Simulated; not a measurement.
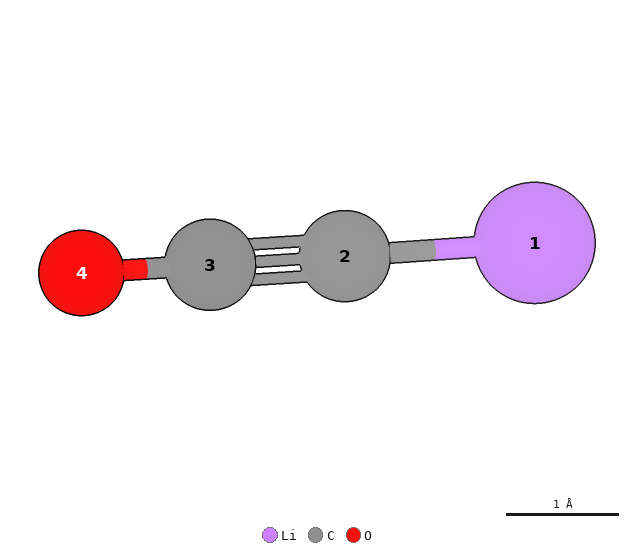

The species has charge −1 and is a spin singlet. Computed geometry: PBE0-D4/def2-TZVPD optimisation. No frequency run is at hand to confirm it as a minimum.

Q: How are the neighbours of atom 3 arranged?

A: C3 has 2 neighbours (C2 at 1.28, O4 at 1.22 Å); the arrangement is linear.

Q: What is the geometry at C2?

A: C2 has 2 neighbours (Li1 at 1.80, C3 at 1.28 Å); the arrangement is linear.

The PBE0-D4/def2-TZVPD relaxation behind this (4 atoms in its input) took 13 s (wall time) on 2 threads of Arm Neoverse V2. The host was shared with other jobs. The program was a development build.
